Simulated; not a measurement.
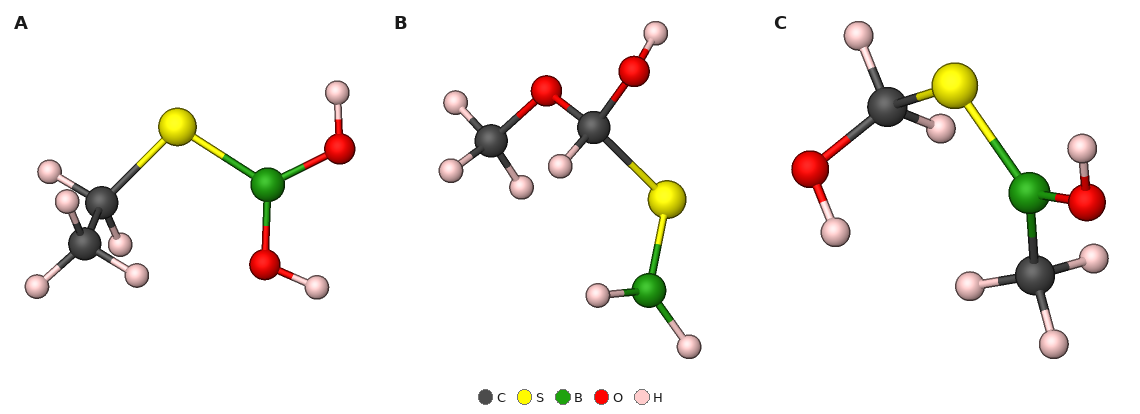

Source: calculation with the program.

Question: Match each picture to its SMILES.
(1) BS[C@@H](O)OC
(2) CCSB(O)O
(3) CB(O)SCO

Answer: A is (2), B is (1), C is (3).

Time and hardware: 3 timed runs behind this took 29 to 66 s of wall time each, on 2 threads of AMD EPYC 7R13, plus one NVIDIA H100 GPU for one of the runs. Shared hosts and GPUs; development build.
